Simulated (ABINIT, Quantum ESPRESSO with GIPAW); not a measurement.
# Reading the 17O spectrum of a model amorphous boron-doped silica

The model is an amorphous boron-doped silica of 43 atoms, Si11B4O28, relaxed by DFT. Its 17O parameters were calculated by GIPAW (PBE, shifts against liquid water), field gradients by PAW.

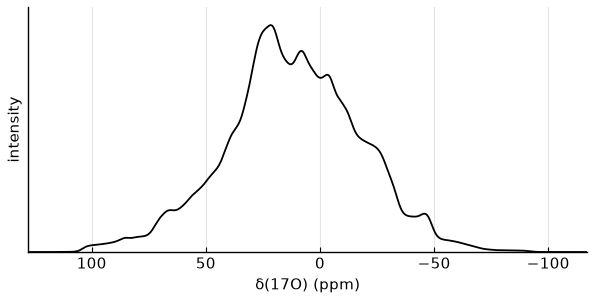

Simulated spectrum: 17O fast MAS, 11.7 T (67.6 MHz), central transition to second order, lines broadened by 4 ppm; rigid lattice, with dipolar and J couplings and satellite transitions left out. Well-separated maxima, weaker and overlapping ones left out (ppm: height): 21.5: 1.00, 8.0: 0.89.

| line | δ_iso (ppm) | \|C_Q\| (MHz) | η_Q |
| --- | --- | --- | --- |
| 1 | 107.1 | 4.68 | 0.46 |
| 2 | 84.0 | 5.19 | 0.58 |
| 3 | 77.6 | 5.32 | 0.30 |
| 4 | 75.3 | 5.14 | 0.67 |
| 5 | 74.3 | 5.04 | 0.73 |
| 6 | 73.9 | 5.15 | 0.62 |
| 7 | 70.2 | 6.21 | 0.28 |
| 8 | 67.5 | 5.86 | 0.59 |
| 9 | 61.4 | 5.86 | 0.20 |
| 10 | 57.9 | 5.37 | 0.88 |
| 11 | 57.6 | 5.97 | 0.48 |
| 12 | 56.4 | 5.90 | 0.34 |
| 13 | 51.7 | 4.89 | 0.52 |
| 14 | 47.3 | 5.18 | 0.23 |
| 15 | 46.3 | 5.20 | 0.45 |
| 16 | 45.5 | 5.34 | 0.04 |
| 17 | 43.9 | 5.08 | 0.29 |
| 18 | 43.2 | 5.90 | 0.08 |
| 19 | 42.9 | 5.00 | 0.42 |
| 20 | 42.6 | 5.61 | 0.23 |
| 21 | 41.4 | 5.73 | 0.14 |
| 22 | 41.3 | 5.73 | 0.18 |
| 23 | 41.1 | 5.81 | 0.15 |
| 24 | 38.4 | 5.90 | 0.03 |
| 25 | 37.2 | 5.50 | 0.31 |
| 26 | 34.4 | 5.60 | 0.15 |
| 27 | 26.5 | 6.04 | 0.03 |
| 28 | 26.0 | 5.97 | 0.05 |

Q: Sort the O atoms by their surroundings.

In the model: bridging B-O-B: line 1; bridging B-O-Si: lines 2, 3, 4, 5, 6, 7, 8, 10, 11, 12; bridging Si-O-Si: lines 9, 13, 14, 15, 16, 17, 18, 19, 20, 21, 22, 23, 24, 25, 26, 27, 28. Some classes lie closer than the error of the calculation, or overlap, so these parameters alone don't settle every line.

| atom | surroundings | mean bond (Å) | bridge angle (°) | δ_iso (ppm) |
| --- | --- | --- | --- | --- |
| O36 | bridging B-O-B | 1.384 | 115 | 107.1 |
| O42 | bridging B-O-Si | 1.512 | 130 | 84.0 |
| O23 | bridging B-O-Si | 1.510 | 136 | 77.6 |
| O31 | bridging B-O-Si | 1.500 | 132 | 75.3 |
| O39 | bridging B-O-Si | 1.499 | 134 | 74.3 |
| O37 | bridging B-O-Si | 1.503 | 126 | 73.9 |
| O20 | bridging B-O-Si | 1.521 | 155 | 70.2 |
| O38 | bridging B-O-Si | 1.486 | 159 | 67.5 |
| O34 | bridging Si-O-Si | 1.642 | 147 | 61.4 |
| O28 | bridging B-O-Si | 1.507 | 127 | 57.9 |
| O33 | bridging B-O-Si | 1.483 | 159 | 57.6 |
| O35 | bridging B-O-Si | 1.501 | 145 | 56.4 |
| O18 | bridging Si-O-Si | 1.646 | 122 | 51.7 |
| O25 | bridging Si-O-Si | 1.633 | 139 | 47.3 |
| O26 | bridging Si-O-Si | 1.647 | 126 | 46.3 |
| O21 | bridging Si-O-Si | 1.626 | 149 | 45.5 |
| O32 | bridging Si-O-Si | 1.627 | 138 | 43.9 |
| O24 | bridging Si-O-Si | 1.633 | 173 | 43.2 |
| O43 | bridging Si-O-Si | 1.631 | 133 | 42.9 |
| O40 | bridging Si-O-Si | 1.627 | 156 | 42.6 |
| O27 | bridging Si-O-Si | 1.643 | 149 | 41.4 |
| O22 | bridging Si-O-Si | 1.648 | 135 | 41.3 |
| O19 | bridging Si-O-Si | 1.621 | 151 | 41.1 |
| O30 | bridging Si-O-Si | 1.627 | 166 | 38.4 |
| O41 | bridging Si-O-Si | 1.642 | 135 | 37.2 |
| O17 | bridging Si-O-Si | 1.620 | 150 | 34.4 |
| O29 | bridging Si-O-Si | 1.615 | 178 | 26.5 |
| O16 | bridging Si-O-Si | 1.626 | 161 | 26.0 |

The shares of structural units belong to this one small cell, cooled at 100 K/ps, and are not those of a real glass. In tests on quartz and corundum these datasets gave field gradients at O and Al 7 to 9 % below those of a second PAW code. The response used a single k-point, (¼, ¼, ¼). In tests on three oxide cells of about 25 atoms that left errors of 1 to 3.5 ppm on Si and Al, under 1 ppm on B, Li and H and 5 to 12 ppm on O (r.m.s., against a shifted 2×2×2 mesh); other nuclei were not tested. Spans missed by up to 10 ppm on Si and Al and by tens of ppm on O, so none are given for anions. The reference line of 17O has a scatter of 5.2 ppm.

Wall times in the study that this comes from, which may hold more runs than are used here (PBE, Si11B4O28, 43 atoms), all on 4 MPI ranks of Arm Neoverse V2, shared host:

| program | run | k-mesh | cutoff | wall time |
| --- | --- | --- | --- | --- |
| Quantum ESPRESSO's pw.x | SCF | 1×1×1 | 50 Ry | 2.9 min |
| Quantum ESPRESSO's gipaw.x | NMR shieldings | 1×1×1 | 50 Ry | 18 min |

Each time is that of one step. Some steps read the files of earlier runs, which need not all be listed here.

[Hosts, paths, dates, database ids (printed as entryN), source tags and the programs' standing remarks are cut or masked in the printed files.]

[Where a shifted k mesh is named, it is that of the shielding runs; field gradients and relaxations by the unnamed code can have run on the unshifted mesh.]

[This study's Quantum ESPRESSO runs used a patched development version (8.0dev).]
